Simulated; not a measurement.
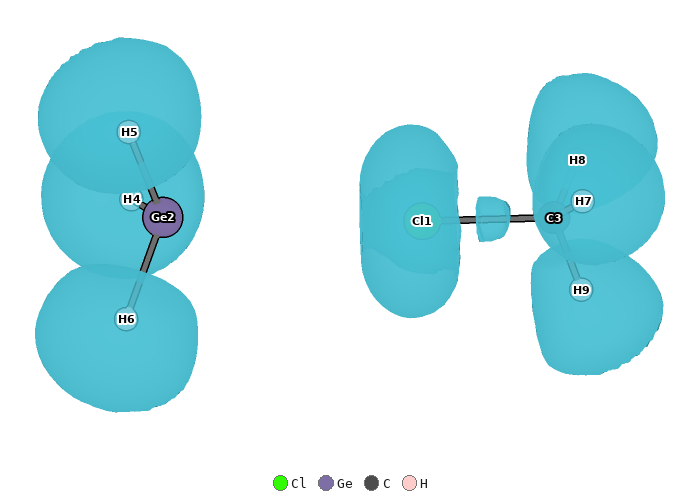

*CH₃Cl···GeH₃ (doublet). Isosurface of the electron localisation function at 0.8 (cyan), seen across its widest extent. Only the valence region is drawn (cores and ρ < 0.01 e/Å³ removed).*

Method: UKS B3LYP-D4/def2-SVP.

```xyz
9

Cl   -0.7075    0.0878   -0.3814
Ge    2.4404   -0.4490    1.0987
C    -2.3280    0.4285   -1.0539
H     2.2174   -0.3735    2.6354
H     3.3966    0.6729    0.6045
H     2.9363   -1.8563    0.6616
H    -2.2188    0.7767   -2.0892
H    -2.8108    1.2049   -0.4465
H    -2.9255   -0.4920   -1.0293
```

Q: Identify the bonds, lone pairs and shells in this picture.

A: The ELF exceeds this value in one region between bonded C–Cl atoms (shared pairs), six regions around hydrogen nuclei and one region wrapped around Cl (its valence shell).

Values along some short contacts:
Ge2···Cl1 (3.52 Å): the ELF dips to about 0.05 between them. C–Cl (1.79 Å): the ELF peaks at about 0.90 between the atoms (a covalent bond).

Time and hardware: the B3LYP-D4/def2-SVP relaxation behind this (9 atoms in its input) needed 27 s on 2 threads of Arm Neoverse V2, with a peak memory of 0.27 GiB. The host was shared, and the program was a development build.
